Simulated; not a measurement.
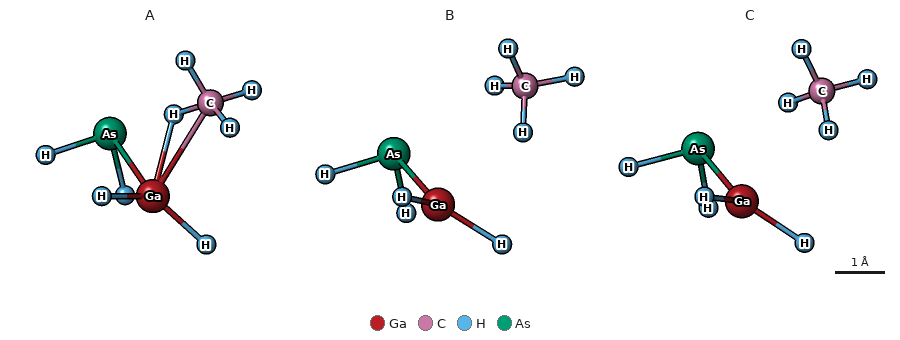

3 geometries from one relaxation of CH₈AsGa (started from a transition state, displaced along its imaginary mode), in shuffled order. The picture is a ball-and-stick view, seen from a free direction.

These are results of an electronic-structure code, RKS PBE0-D4/def2-TZVP, not measurements. Set-up: force threshold 0.005 eV/Å; at most 200 steps.

Order the frames from highest to lowest energy.

A, C, B. They are steps 0, 3, 16, at +116.2 kJ/mol, +3.97 kJ/mol relative to the last. An H atom moves most after the best rigid fit: 0.75 Å. By element the largest moves are H 0.75 Å, As 0.56 Å, C 0.50 Å, Ga 0.45 Å. Some distances before and after: As–H 2.151 → 3.211 Å, Ga–H 1.804 → 2.731 Å, C–Ga 2.311 → 3.178 Å, As–Ga 2.614 → 2.420 Å. Bonds break, among them: C–Ga (2.31 → 3.18 Å), Ga–H (1.80 → 2.73 Å). Bond angles that change, for instance: H–C–H 137.2° → 111.7°, H–C–H 96.1° → 108.7°, H–Ga–H 131.8° → 121.2°. The energy falls by 116.2 kJ/mol in 14 accepted moves (16 points after the start). Largest force component: 1.2 eV/Å at the start, 0.0036 eV/Å at the end. The line search rejected the trial steps at points 4, 9 of the run. Cost: 2.7 min on 8 threads of Intel Xeon @ 2.50GHz, on a shared host.
